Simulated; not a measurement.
**A small benchmark: atomisation enthalpy at 298 K**

10 molecules, all hydrocarbons; the atomisation enthalpy at 298 K in kJ/mol, computed less measured. Shapes, held fixed at every level: PBE0-D4/def2-TZVP. Flexible molecules stand in one conformer, not always the lowest. Thermal terms are harmonic and unscaled (PBE0-D4/def2-TZVP); the spin-orbit lowering of the free atoms is taken from their spectra. Programs: an electronic-structure code. Measured values: Active Thermochemical Tables, CRC Handbook of Chemistry and Physics.

Levels: A = HF/def2-SVP; B = SPW92/def2-TZVPP; C = CCSD(T)/CBS estimate.

```csv
molecule,from tabulated heats,A,B,C
C2H2 (acetylene),1641,-454,+226,-8
CH3 (methyl radical),1224,-265,+130,-1
C2H4 (SMILES C=C),2253,-548,+285,-5
C3H3 (cyclopropenyl radical),2318,-628,+403,-11
C2H6 (SMILES CC),2826,-650,+338,-2
C3H6 (SMILES C=CC),3438,-826,+456,-7
C4H8 (SMILES C1CCC1),4584,-1112,+643,-9
C4H10 (SMILES CC(C)C),5183,-1216,+666,-8
C6H10 (SMILES CC1CC=CC1),6467,-1564,+936,-10
C6H10 (1-methylcyclopentene),6485,-1569,+932,-19
```

**Question.** Sum up the errors.

**Answer.** 
| level | kind | mean error | mean absolute error | worst case |
| --- | --- | --- | --- | --- |
| HF/def2-SVP | Hartree–Fock | -883.2 | 883.2 | C6H10 (1-methylcyclopentene) |
| SPW92/def2-TZVPP | LDA | +501.5 | 501.5 | C6H10 (SMILES CC1CC=CC1) |
| CCSD(T)/CBS estimate | coupled cluster or CI | -8.0 | 8.0 | C6H10 (1-methylcyclopentene) |

On this set CCSD(T)/CBS estimate has the smallest mean absolute error and HF/def2-SVP the largest. HF/def2-SVP is too low in 10 of 10; SPW92/def2-TZVPP is too high in 10 of 10; CCSD(T)/CBS estimate is too low in 10 of 10. The tabulated value of C6H10 (SMILES CC1CC=CC1) is in doubt (older tables, estimates, or at odds with other calculations) and kept here. Over the 9 molecules whose values aren't doubted the mean absolute errors are A 807.6; B 453.2; C 7.8. For HF/def2-SVP and SPW92/def2-TZVPP the error grows with the size of the molecule. Hartree–Fock lacks correlation and underbinds. Open shells run unrestricted. The CBS estimate extrapolates MP2 from def2-TZVPP and def2-QZVPP and adds CCSD(T) − MP2 in the triple-zeta set or, for some species, extrapolates the CCSD(T) correlation energy itself, cores frozen. The set is small.

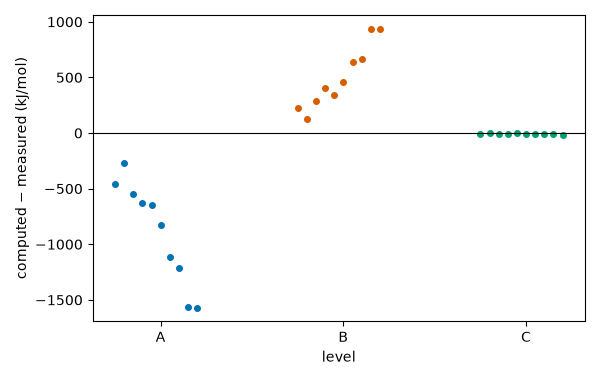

Errors of each level, one point a molecule.

Timing: 30 of the runs behind this (inputs of 4 to 16 atoms) took 0.2 s to 3.8 min of wall time each (median 1.5 s), on 2 to 4 threads of various AMD EPYC, Arm Neoverse and Intel Xeon processors (where recorded), plus one NVIDIA H100 GPU for 6 of the runs. Among them: CCSD(T)/def2-SVP single point (10 runs), 0.25 to 13 s each on 2 to 4 threads, plus one NVIDIA H100 GPU for 2 of the runs; PBE0-D4/def2-TZVP vibrational analysis (10 runs), 3.1 s to 3.8 min each on 2 to 4 threads, plus one NVIDIA H100 GPU for 2 of the runs. Each time covers all that its run computed. Some hosts and some GPUs were shared with other jobs. The program was a development build.
